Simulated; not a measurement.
# PdWO4: a trial structure relaxed, part 2 of 3

Where does PdWO4 go from the start given, zircon type (I4_1/amd, No. 141)?

DFT PBE, scalar-relativistic, plane waves, PAW. Earlier steps stand in the parts before.

### 3 Rough relaxation on the coarse mesh

input.yaml: that of step 2 with these lines changed.

```diff
@@ -31 +31,6 @@
   eigenvalues: true
+relax:
+  adjacent_minimum: "off"
+  f_tol: 0.04
+  max_steps: 70
+  cell: { stress_tol: 0.4 }
```

Launch:

```bash
> dft run input.yaml --threads 1 --pin off --max-ram 2560MiB --backend cpu --events-out ev --progress --plain --runs-dir out
```

The program printed:

```text
Warning: RAYON_NUM_THREADS=1 ignored (pool sized by the plan → 1); use --threads N
Engine: dft, aarch64-unknown-linux-gnu
Pseudopotentials: kind: paw
Pseudopotential: Pd, paw, valence charge 18, recommended cutoff 420 eV (normal), Pd.paw
Pseudopotential: W, paw, valence charge 14, recommended cutoff 420 eV (normal), W.paw
Pseudopotential: O, paw, valence charge 6, recommended cutoff 420 eV (normal), O.paw
Functional definition: PBE
  parameter kappa = 0.804
  parameter beta = 0.06672455060314922
  exchange = pbe_x(kappa = kappa, mu = beta*pi^2/3)
  correlation = pbe_c(beta = beta)
Crystal: 12 atoms, lattice volume = 137.520 Å³
Basis set: ecut = 420 eV, 2699 PW (Γ), exchange–correlation on 80×80×80 points (8 copies of the dense FFT grid, shifted against one another)
Bands: 68, of which v1, the nominal top of the filled ones, is band 56 counted from 1 (55 counted from 0)
Symmetry: 16 space group operations
Space group: I41/amd (ITA 141), of the structure as read, at distance tolerance 5.2e-5 Å
k-points: 13 of 64
Non-local potential: Pd, projectors of the file, l = 0: 2, l = 1: 2, l = 2: 2, l = 3: 1
Non-local potential: W, projectors of the file, l = 0: 3, l = 1: 2, l = 2: 2, l = 3: 1
Non-local potential: O, projectors of the file, l = 0: 2, l = 1: 2, l = 2: 1
PAW form: soft (Blöchl's): semilocal exchange-correlation on the pseudo side does not see the compensation charge
PAW one-centre angular grid: Pd, 590 points (default); XC on 64 Gauss nodes
PAW one-centre angular grid: W, 590 points (default); XC on 64 Gauss nodes
PAW one-centre angular grid: O, 110 points (default); XC on 64 Gauss nodes
Initial density: superposition of atomic densities (neutral atoms: chi_scale 0, normalization atom), corrected by the library's trained network
Initial wavefunctions: pseudopotential atomic-orbital guess
Functional: x = pbe(κ = 0.804, μ = 0.2195149727645171), c = pbe(β = 0.06672455060314922)
SCF iter   1: F=—  HF=-39228.092685 eV  |F-HF|=—  |Δ(HF+E_count)|=         —  Δρ=2.10e-2  dr2=1.07e0  ethr=1.77e-3  ⟨swp⟩=5.6  Hψ=3283  notcnv=0
preconditioner: auto → LDOS  [metal: Δε(μ)=0.043 eV  Ē_g=10.264 eV  σ=0.100 eV  W_gap=0.24  n_scr=42 (ndim 8)  ℏωp=28.3 eV  f_vac=0.063  D(μ)=11.86/eV (n_scr^D=138)  β→1.0]
SCF iter   2: F=—  HF=-39228.025234 eV  |F-HF|=—  |Δ(HF+E_count)|=   6.75e-2  Δρ=5.50e-3  dr2=2.72e-2  ethr=9.57e-4  ⟨swp⟩=2.0  Hψ=1132  notcnv=0  defer=31
SCF iter   3: F=—  HF=-39228.023800 eV  |F-HF|=—  |Δ(HF+E_count)|=   1.43e-3  Δρ=3.03e-3  dr2=1.42e-2  ethr=2.43e-5  ⟨swp⟩=2.0  Hψ=1554  notcnv=0  defer=31
SCF iter   4: F=—  HF=-39228.021725 eV  |F-HF|=—  |Δ(HF+E_count)|=   2.08e-3  Δρ=5.16e-4  dr2=4.68e-4  ethr=1.27e-5  ⟨swp⟩=1.9  Hψ=942  notcnv=0  defer=31
SCF iter   5: F=—  HF=-39228.021736 eV  |F-HF|=—  |Δ(HF+E_count)|=   1.17e-5  Δρ=1.05e-4  dr2=9.71e-6  ethr=4.18e-7  ⟨swp⟩=2.1  Hψ=1026  notcnv=0  defer=31
SCF iter   6: F=—  HF=-39228.021741 eV  |F-HF|=—  |Δ(HF+E_count)|=   4.76e-6  Δρ=2.05e-5  dr2=3.42e-7  ethr=8.67e-9  ⟨swp⟩=2.0  Hψ=1447  notcnv=0  defer=31
SCF iter   7: F=-39228.021742 eV  HF=-39228.021742 eV  |F-HF|=2.44e-8  |Δ(HF+E_count)|=   3.31e-7  Δρ=5.12e-6  dr2=2.04e-8  ethr=8.93e-11  ⟨swp⟩=9.7  Hψ=3507  notcnv=0
SCF 1 converged in 7 iterations: F = -39228.021742 eV  dr2 = 2.04e-8
relax step   1: F+E_penalty+E_count = -39228.02174157 eV  Δ(F+E_penalty+E_count) = +0.000e0 eV  max|allowed force component| = 1.065e1 eV/Å  Δτ_max = 0.0000 Å  P = +54.788 GPa  Ω = 137.520 Å³  (7 SCF iters, dr2 threshold 1.00e-7 eV, accepted)
Crystal: 12 atoms, lattice volume = 139.327 Å³
Basis set: ecut = 420 eV, 2731 PW (Γ), exchange–correlation on 80×80×80 points (8 copies of the dense FFT grid, shifted against one another)
Initial density: handed on by an earlier stage of this run
Initial wavefunctions: those handed on with the density
SCF iter   1: F=—  HF=-39244.158320 eV  |F-HF|=—  |Δ(HF+E_count)|=         —  Δρ=6.84e-2  dr2=1.36e1  ethr=3.10e-3  ⟨swp⟩=6.2  Hψ=3455  notcnv=0
preconditioner: auto → LDOS  [metal: Δε(μ)=0.012 eV  Ē_g=10.250 eV  σ=0.100 eV  W_gap=0.07  n_scr=42 (ndim 8)  ℏωp=28.1 eV  f_vac=0.062  D(μ)=8.45/eV (n_scr^D=78)  β→1.0]
SCF iter   2: F=—  HF=-39242.934153 eV  |F-HF|=—  |Δ(HF+E_count)|=    1.22e0  Δρ=5.33e-2  dr2=4.53e0  ethr=3.10e-3  ⟨swp⟩=3.0  Hψ=1823  notcnv=0  defer=35
SCF iter   3: F=—  HF=-39242.538014 eV  |F-HF|=—  |Δ(HF+E_count)|=   3.96e-1  Δρ=2.85e-2  dr2=2.16e0  ethr=3.10e-3  ⟨swp⟩=2.0  Hψ=1372  notcnv=0  defer=34
SCF iter   4: F=—  HF=-39242.356622 eV  |F-HF|=—  |Δ(HF+E_count)|=   1.81e-1  Δρ=1.48e-2  dr2=2.55e-1  ethr=1.92e-3  ⟨swp⟩=2.1  Hψ=1135  notcnv=0  defer=28
SCF iter   5: F=—  HF=-39242.333383 eV  |F-HF|=—  |Δ(HF+E_count)|=   2.32e-2  Δρ=1.05e-2  dr2=2.17e-1  ethr=2.28e-4  ⟨swp⟩=1.0  Hψ=856  notcnv=0  defer=28
SCF iter   6: F=—  HF=-39242.312782 eV  |F-HF|=—  |Δ(HF+E_count)|=   2.06e-2  Δρ=1.86e-3  dr2=5.32e-3  ethr=1.93e-4  ⟨swp⟩=1.0  Hψ=856  notcnv=0  defer=28
SCF iter   7: F=—  HF=-39242.312033 eV  |F-HF|=—  |Δ(HF+E_count)|=   7.49e-4  Δρ=4.56e-4  dr2=5.58e-4  ethr=4.75e-6  ⟨swp⟩=2.2  Hψ=1267  notcnv=0  defer=28
SCF iter   8: F=—  HF=-39242.312233 eV  |F-HF|=—  |Δ(HF+E_count)|=   2.01e-4  Δρ=1.12e-4  dr2=3.44e-5  ethr=4.98e-7  ⟨swp⟩=1.5  Hψ=1002  notcnv=0  defer=28
SCF iter   9: F=-39242.312232 eV  HF=-39242.312232 eV  |F-HF|=2.86e-7  |Δ(HF+E_count)|=   1.19e-6  Δρ=1.50e-5  dr2=4.32e-7  ethr=1.07e-9  ⟨swp⟩=9.8  Hψ=3911  notcnv=0
SCF 2 converged in 9 iterations: F = -39242.312232 eV  dr2 = 4.32e-7
relax step   2: F+E_penalty+E_count = -39242.31223197 eV  Δ(F+E_penalty+E_count) = -1.429e1 eV  max|allowed force component| = 3.887e0 eV/Å  Δτ_max = 0.1601 Å  P = +13.823 GPa  Ω = 139.327 Å³  energy of the carried Pulay correction = -7.977e-3 eV  (9 SCF iters, dr2 threshold 1.20e-6 eV, accepted)
Crystal: 12 atoms, lattice volume = 136.879 Å³
Basis set: ecut = 420 eV, 2675 PW (Γ), exchange–correlation on 80×80×80 points (8 copies of the dense FFT grid, shifted against one another)
iter 1 solved again at ethr=2.42e-3 eV; its pass at ethr=3.10e-3 eV (dr2=2.71e0 eV) is discarded
SCF iter   1: F=—  HF=-39246.190185 eV  |F-HF|=—  |Δ(HF+E_count)|=         —  Δρ=3.30e-2  dr2=2.71e0  ethr=2.42e-3  ⟨swp⟩=1.1  Hψ=4488  notcnv=0
preconditioner: auto → LDOS  [metal: Δε(μ)=0.062 eV  Ē_g=10.051 eV  σ=0.100 eV  W_gap=0.32  n_scr=42 (ndim 8)  ℏωp=28.4 eV  f_vac=0.036  D(μ)=7.31/eV (n_scr^D=78)  β→1.0]
SCF iter   2: F=—  HF=-39246.048977 eV  |F-HF|=—  |Δ(HF+E_count)|=   1.41e-1  Δρ=2.71e-2  dr2=1.41e0  ethr=2.42e-3  ⟨swp⟩=2.2  Hψ=1428  notcnv=0  defer=2
SCF iter   3: F=—  HF=-39245.920488 eV  |F-HF|=—  |Δ(HF+E_count)|=   1.28e-1  Δρ=1.08e-2  dr2=3.10e-1  ethr=1.26e-3  ⟨swp⟩=2.0  Hψ=1121  notcnv=0  defer=16
SCF iter   4: F=—  HF=-39245.897558 eV  |F-HF|=—  |Δ(HF+E_count)|=   2.29e-2  Δρ=3.50e-3  dr2=1.51e-2  ethr=2.77e-4  ⟨swp⟩=1.0  Hψ=901  notcnv=0  defer=16
SCF iter   5: F=—  HF=-39245.896130 eV  |F-HF|=—  |Δ(HF+E_count)|=   1.43e-3  Δρ=1.61e-3  dr2=5.24e-3  ethr=1.34e-5  ⟨swp⟩=2.3  Hψ=1265  notcnv=0  defer=16
SCF iter   6: F=—  HF=-39245.895569 eV  |F-HF|=—  |Δ(HF+E_count)|=   5.61e-4  Δρ=3.55e-4  dr2=2.53e-4  ethr=4.68e-6  ⟨swp⟩=1.1  Hψ=861  notcnv=0  defer=16
SCF iter   7: F=—  HF=-39245.895543 eV  |F-HF|=—  |Δ(HF+E_count)|=   2.55e-5  Δρ=4.51e-5  dr2=3.32e-6  ethr=2.26e-7  ⟨swp⟩=1.5  Hψ=893  notcnv=0  defer=16
SCF iter   8: F=-39245.895544 eV  HF=-39245.895544 eV  |F-HF|=2.73e-7  |Δ(HF+E_count)|=   5.10e-7  Δρ=1.57e-5  dr2=3.18e-7  ethr=1.07e-9  ⟨swp⟩=9.8  Hψ=3726  notcnv=0
SCF 3 converged in 8 iterations: F = -39245.895544 eV  dr2 = 3.18e-7
relax step   3: F+E_penalty+E_count = -39245.89554354 eV  Δ(F+E_penalty+E_count) = -3.583e0 eV  max|allowed force component| = 1.289e0 eV/Å  Δτ_max = 0.0949 Å  P = +9.505 GPa  Ω = 136.879 Å³  energy of the carried Pulay correction = +2.853e-3 eV  (8 SCF iters, dr2 threshold 1.20e-6 eV, accepted)
[... from here on, the SCF cycles and remarks between the steps are left out ...]
relax step   4: F+E_penalty+E_count = -39246.90300197 eV  Δ(F+E_penalty+E_count) = -1.007e0 eV  max|allowed force component| = 4.698e-1 eV/Å  Δτ_max = 0.0743 Å  P = -0.466 GPa  Ω = 139.382 Å³  energy of the carried Pulay correction = -8.218e-3 eV  (7 SCF iters, dr2 threshold 1.20e-6 eV, accepted)
relax step   5: F+E_penalty+E_count = -39247.06015955 eV  Δ(F+E_penalty+E_count) = -1.572e-1 eV  max|allowed force component| = 3.367e-1 eV/Å  Δτ_max = 0.0502 Å  P = -1.216 GPa  Ω = 138.745 Å³  energy of the carried Pulay correction = -5.420e-3 eV  (7 SCF iters, dr2 threshold 1.20e-6 eV, accepted)
relax step   6: F+E_penalty+E_count = -39247.08528219 eV  Δ(F+E_penalty+E_count) = -2.512e-2 eV  max|allowed force component| = 3.348e-1 eV/Å  Δτ_max = 0.0425 Å  P = +1.092 GPa  Ω = 137.423 Å³  energy of the carried Pulay correction = +4.293e-4 eV  (6 SCF iters, dr2 threshold 1.20e-6 eV, accepted)
relax step   7: F+E_penalty+E_count = -39247.11160948 eV  Δ(F+E_penalty+E_count) = -2.633e-2 eV  max|allowed force component| = 2.092e-2 eV/Å  Δτ_max = 0.0225 Å  P = +0.032 GPa  Ω = 138.084 Å³  energy of the carried Pulay correction = -2.504e-3 eV  (5 SCF iters, dr2 threshold 1.20e-6 eV, accepted)
relax step   8: F+E_penalty+E_count = -39247.30396639 eV  Δ(F+E_penalty+E_count) = -1.924e-1 eV  max|allowed force component| = 1.761e-2 eV/Å  Δτ_max = 0.0000 Å  P = +1.606 GPa  Ω = 138.084 Å³  stress off target by 4.80e0 GPa  SCF on the basis re-selected at this cell (its energy is not comparable with the rows above)  (7 SCF iters)
relax step   9: F+E_penalty+E_count = -39247.32171419 eV  Δ(F+E_penalty+E_count) = -1.775e-2 eV  max|allowed force component| = 1.080e-2 eV/Å  Δτ_max = 0.0020 Å  P = +0.267 GPa  Ω = 138.631 Å³  energy of the carried Pulay correction = -2.321e-3 eV  (5 SCF iters, dr2 threshold 1.20e-6 eV, accepted)
relax step  10: F+E_penalty+E_count = -39247.32147126 eV  Δ(F+E_penalty+E_count) = +2.429e-4 eV  max|allowed force component| = 3.964e-3 eV/Å  Δτ_max = 0.0007 Å  P = -0.019 GPa  Ω = 138.786 Å³  energy of the carried Pulay correction = -3.010e-3 eV  (5 SCF iters, dr2 threshold 1.20e-6 eV, accepted)
iter 1 solved again at ethr=3.61e-8 eV; its pass at ethr=3.10e-3 eV (dr2=4.04e-5 eV) is discarded
SCF iter   1: F=—  HF=-39247.324474 eV  |F-HF|=—  |Δ(HF+E_count)|=         —  Δρ=1.45e-4  dr2=1.63e-6  ethr=3.61e-8  ⟨swp⟩=3.9  Hψ=5706  notcnv=0
preconditioner: auto → LDOS  [metal: Δε(μ)=0.024 eV  Ē_g=9.653 eV  σ=0.100 eV  W_gap=0.14  n_scr=42 (ndim 8)  ℏωp=28.2 eV  f_vac=0.029  D(μ)=6.45/eV (n_scr^D=62)  β→1.0]
SCF iter   2: F=—  HF=-39247.324677 eV  |F-HF|=—  |Δ(HF+E_count)|=   2.03e-4  Δρ=2.17e-5  dr2=4.19e-7  ethr=1.46e-9  ⟨swp⟩=2.0  Hψ=1416  notcnv=0
SCF iter   3: F=—  HF=-39247.324677 eV  |F-HF|=—  |Δ(HF+E_count)|=   1.19e-7  Δρ=5.88e-6  dr2=4.74e-8  ethr=3.74e-10  ⟨swp⟩=2.0  Hψ=1375  notcnv=0
SCF iter   4: F=-39247.324677 eV  HF=-39247.324677 eV  |F-HF|=3.65e-9  |Δ(HF+E_count)|=   2.76e-8  Δρ=1.66e-6  dr2=4.90e-9  ethr=6.86e-12  ⟨swp⟩=3.7  Hψ=3332  notcnv=0
SCF 11 converged in 4 iterations: F = -39247.324677 eV  dr2 = 4.90e-9
relax step  11: F+E_penalty+E_count = -39247.32467660 eV  Δ(F+E_penalty+E_count) = -3.205e-3 eV  max|allowed force component| = 3.882e-3 eV/Å  Δτ_max = 0.0000 Å  P = -0.016 GPa  Ω = 138.786 Å³  stress off target by 7.78e-2 GPa  SCF on the basis re-selected at this cell (its energy is not comparable with the rows above)  (4 SCF iters)
basis re-selected at this cell: Δ(F+E_penalty+E_count) = -3.205e-3 eV, ΔP = +0.003 GPa vs the last step (what re-selecting the basis moved, of the pressure what is left beyond the Pulay correction that the steps carried, after the strain that the cell walked since its last selection, with what the two solves' SCF thresholds leave and, on support functions, any second-order correction that the steps lacked; it is no measure of the basis error at this ecutwfc). This SCF's stress stands 7.78e-2 GPa from its target on what of the cell is left free (relax.cell.stress_tol is 4.00e-1 GPa) and its largest allowed force component is 3.88e-3 eV/Å (relax.f_tol is 4.00e-2 eV/Å): within both
SCF converged after 4 iterations
Free energy (F): -39247.324677 eV
Harris-Foulkes:  -39247.324677 eV  (|F-HF|=3.65e-9)
Internal energy: -39247.292409 eV  (E = F + TS)
E sigma→0 (E₀):  -39247.308543 eV
Entropy (-TS):   -0.032268 eV (-2.689 meV/atom)
Fermi energy:    11.990574 eV
--- Per-component energies (eV) ---
  E_band       = -948.102824
  E_kinetic    = 3304.691030
  E_local      = -9180.376938  (includes V_loc(G=0)·N_el)
  E_nonlocal   = 818.083434
  E_hartree    = 3467.813348
  E_xc         = -1450.778608
  E_vxc        = -1639.820943  (∫ρ·V_xc dr)
  E_paw        = -25884.132133  (= ΣΔE_a)
  E_vpaw       = -1186.324265  (= ΣTr[D̂ρ^β])
  E_aug_tail   = 0.019478  (compensation charges beyond the density's cutoff)
  E_ewald      = -10322.612020
  E_smearing   = -0.032268  (= −TS)
  E_closure    = 0.000000  (closes the sum)
  Σ components = -39247.324677   (vs F -39247.324677, Δ=0.00e0)
--- Forces (eV/Å), atoms counted from 1 ---
  atom   1  Pd     0.00000000     0.00000000     0.00000000
  atom   2  Pd     0.00000000     0.00000000     0.00000000
  atom   3  W     -0.00000000    -0.00000000     0.00000000
  atom   4  W      0.00000000     0.00000000     0.00000000
  atom   5  O      0.00000000     0.00185496     0.00388233
  atom   6  O     -0.00185496    -0.00000000     0.00388233
  atom   7  O      0.00000000    -0.00185496     0.00388233
  atom   8  O      0.00185496     0.00000000     0.00388233
  atom   9  O     -0.00000000    -0.00185496    -0.00388233
  atom  10  O     -0.00185496    -0.00000000    -0.00388233
  atom  11  O     -0.00000000     0.00185496    -0.00388233
  atom  12  O      0.00185496     0.00000000    -0.00388233
  max |Σ_I F_I| component: 6.07e-18 eV/Å
--- Stress (GPa, compression-positive) ---
       -0.062674       0.000000       0.000000
        0.000000      -0.062674       0.000000
        0.000000      -0.000000       0.077800
  P = ⅓ Tr σ = -0.0158 GPa (-0.158 kbar)
--- Band table (eV; the first three rows and the last of 13) ---
  k-point 0: bands = ["-72.3793", "-72.3788", "-64.3558", "-64.3526", "-38.5556", "-38.5530", "-37.9098", "-37.9098", "-37.9047", "-37.9047", "-28.5147", "-28.5147", "-28.4813", "-28.4553", "-28.4421", "-28.4421", "-8.6851", "-7.6421", "-6.9014", "-6.7495", "-6.7495", "-6.7044", "-5.8195", "-5.8195", "3.3921", "3.6467", "4.4633", "4.6807", "4.6807", "4.9884", "5.1819", "5.8724", "6.0904", "6.9467", "6.9467", "7.1228", "7.1228", "7.1291", "8.3537", "8.3537", "8.5039", "8.8088", "8.9951", "8.9951", "9.0373", "9.0373", "9.6851", "9.7676", "9.8179", "10.2084", "10.2984", "10.4562", "10.8212", "11.6901", "12.1484", "12.1484", "12.3908", "12.3908", "12.8881", "13.1847", "13.1847", "14.6038", "14.7273", "15.5608", "15.5608", "16.0073", "16.5045", "16.9525"]
  k-point 1: bands = ["-72.3792", "-72.3788", "-64.3553", "-64.3530", "-38.5553", "-38.5534", "-37.9090", "-37.9090", "-37.9054", "-37.9054", "-28.5150", "-28.5042", "-28.4928", "-28.4529", "-28.4481", "-28.4374", "-8.4489", "-7.5267", "-7.1258", "-6.9035", "-6.7367", "-6.5846", "-6.0117", "-5.9676", "3.9021", "4.2312", "4.7404", "4.7843", "4.8536", "5.3840", "5.4679", "5.6411", "5.6970", "6.7423", "6.9162", "6.9746", "7.1558", "7.4727", "7.8979", "8.0836", "8.0925", "8.4101", "8.4730", "8.8437", "8.9085", "8.9207", "9.4660", "9.5426", "10.1010", "10.3267", "10.4748", "10.6952", "11.0814", "11.3559", "11.8904", "12.1484", "12.2190", "12.6146", "12.8003", "13.0046", "13.4599", "14.1969", "14.6979", "14.9302", "15.7407", "16.5324", "16.8247", "17.6929"]
  k-point 2: bands = ["-72.3790", "-72.3790", "-64.3542", "-64.3542", "-38.5543", "-38.5543", "-37.9072", "-37.9072", "-37.9072", "-37.9072", "-28.5087", "-28.5087", "-28.4787", "-28.4787", "-28.4379", "-28.4379", "-7.8312", "-7.8312", "-7.2306", "-7.2306", "-6.4104", "-6.4104", "-6.2935", "-6.2935", "4.8596", "4.8596", "4.9601", "4.9601", "5.0568", "5.0568", "6.1385", "6.1385", "6.1457", "6.1457", "6.6702", "6.6702", "6.8350", "6.8350", "7.4852", "7.4852", "7.8494", "7.8494", "8.5796", "8.5796", "8.9763", "8.9763", "9.2310", "9.2310", "10.3517", "10.3517", "10.8630", "10.8630", "11.0527", "11.0527", "11.8699", "11.8699", "12.3531", "12.3531", "13.4147", "13.4147", "13.8198", "13.8198", "13.9490", "13.9490", "16.3765", "16.3765", "18.3144", "18.3144"]
  k-point 12: bands = ["-72.3790", "-72.3790", "-64.3542", "-64.3542", "-38.5543", "-38.5543", "-37.9104", "-37.9104", "-37.9041", "-37.9041", "-28.5196", "-28.5196", "-28.4685", "-28.4685", "-28.4373", "-28.4373", "-8.1291", "-8.1291", "-6.8807", "-6.8807", "-6.8042", "-6.8042", "-5.7464", "-5.7464", "3.5744", "3.5744", "4.6433", "4.6433", "4.7715", "4.7715", "5.9193", "5.9193", "6.3494", "6.3494", "6.7636", "6.7636", "7.4434", "7.4434", "7.9833", "7.9833", "8.6210", "8.6210", "8.7611", "8.7611", "9.0898", "9.0898", "9.1916", "9.1916", "10.3668", "10.3668", "10.8228", "10.8228", "11.2674", "11.2674", "11.6993", "11.6993", "12.6358", "12.6358", "13.2393", "13.2393", "13.7611", "13.7611", "14.6394", "14.6394", "15.4051", "15.4051", "17.8456", "17.8456"]
--- Relaxed structure (9 steps of the walk, 9 accepted, 2 SCFs on fresh bases) ---
  F+E_penalty+E_count = -39247.32467660 eV   max|allowed force component| = 3.882e-3 eV/Å   (the final SCF, on the basis selected at the relaxed cell)
  cell:  # Å, volume = 138.7864 Å³
    - [-3.1414986011855697, 3.1414986011855697, 3.5157111647090518]
    - [3.1414986011855697, -3.1414986011855697, 3.5157111647090518]
    - [3.1414986011855697, 3.1414986011855697, -3.5157111647090518]
  atoms:
    - { symbol: Pd, position: [0.24999999999999997, 0.7500000000000001, 0.5000000000000001] }
    - { symbol: Pd, position: [0.5, 0.5, 8.199130970997321e-20] }
    - { symbol: W, position: [0.7500000000000001, 0.24999999999999997, 0.5000000000000001] }
    - { symbol: W, position: [3.551524313730272e-19, 7.866148972238864e-19, 8.199130970997949e-20] }
    - { symbol: O, position: [0.0820370360054265, 0.26351579928057633, 0.8185212367248502] }
    - { symbol: O, position: [0.0135157992805763, 0.6949945625557258, 0.6814787632751497] }
    - { symbol: O, position: [0.44499456255572606, 0.26351579928057633, 0.1814787632751498] }
    - { symbol: O, position: [0.013515799280576325, 0.3320370360054265, 0.31852123672485017] }
    - { symbol: O, position: [0.6679629639945734, 0.9864842007194236, 0.6814787632751499] }
    - { symbol: O, position: [0.7364842007194239, 0.9179629639945737, 0.18147876327514983] }
    - { symbol: O, position: [0.3050054374442739, 0.9864842007194237, 0.31852123672485017] }
    - { symbol: O, position: [0.7364842007194238, 0.555005437444274, 0.8185212367248502] }
```

It took 97 s on 1 thread of Arm Neoverse V1, shared host; peak memory 0.46 GiB.

The steps of the relaxation:

| step | E - E(step 1) (eV/cell) | largest force component (eV/Å) | pressure (GPa) | volume (Å³) |
| --- | --- | --- | --- | --- |
| 1 | 0.0000 | 10.6477 | 54.79 | 137.52 |
| 2 | -14.2905 | 3.8869 | 13.82 | 139.33 |
| 3 | -17.8738 | 1.2894 | 9.50 | 136.88 |
| 4 | -18.8813 | 0.4698 | -0.47 | 139.38 |
| 5 | -19.0384 | 0.3367 | -1.22 | 138.75 |
| 6 | -19.0635 | 0.3348 | 1.09 | 137.42 |
| 7 | -19.0899 | 0.0209 | 0.03 | 138.08 |
| 8 | -19.2822 | 0.0176 | 1.61 | 138.08 |
| 9 | -19.3000 | 0.0108 | 0.27 | 138.63 |
| 10 | -19.2997 | 0.0040 | -0.02 | 138.79 |
| 11 | -19.3029 | 0.0039 | -0.02 | 138.79 |

Step 1 is the start. Steps 8, 11 each repeat the geometry before them on a plane-wave basis chosen anew, so the energy can jump there without any move.

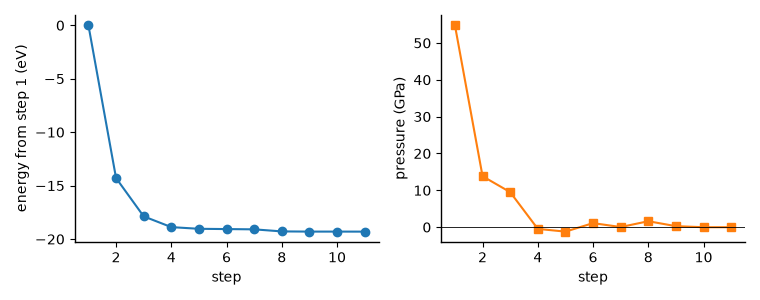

Energy and pressure along the relaxation.

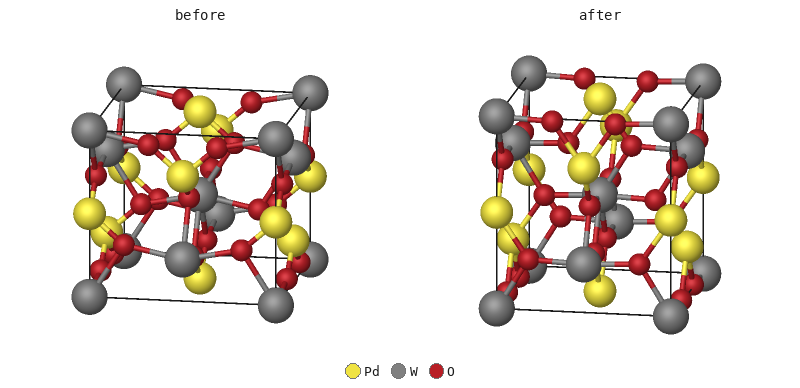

Before and after, at one scale.

Lengths and angles in the start's conventional setting:

|  | before | after | change |
| --- | --- | --- | --- |
| a (Å) | 6.722 | 6.283 | -6.5 % |
| b (Å) | 6.722 | 6.283 | -6.5 % |
| c (Å) | 6.087 | 7.031 | +15.5 % |
| volume (Å³/atom) | 11.46 | 11.57 | +0.9 % |
| shortest distance (Å) | 1.649 | 2.004 | +21.5 % |
| space group (0.01 Å) | I4_1/amd | I4_1/amd | same |

The run keeps the 16 symmetry operations of the start, so it could not have lowered the symmetry.

(Part 2 of 3 ends here.)
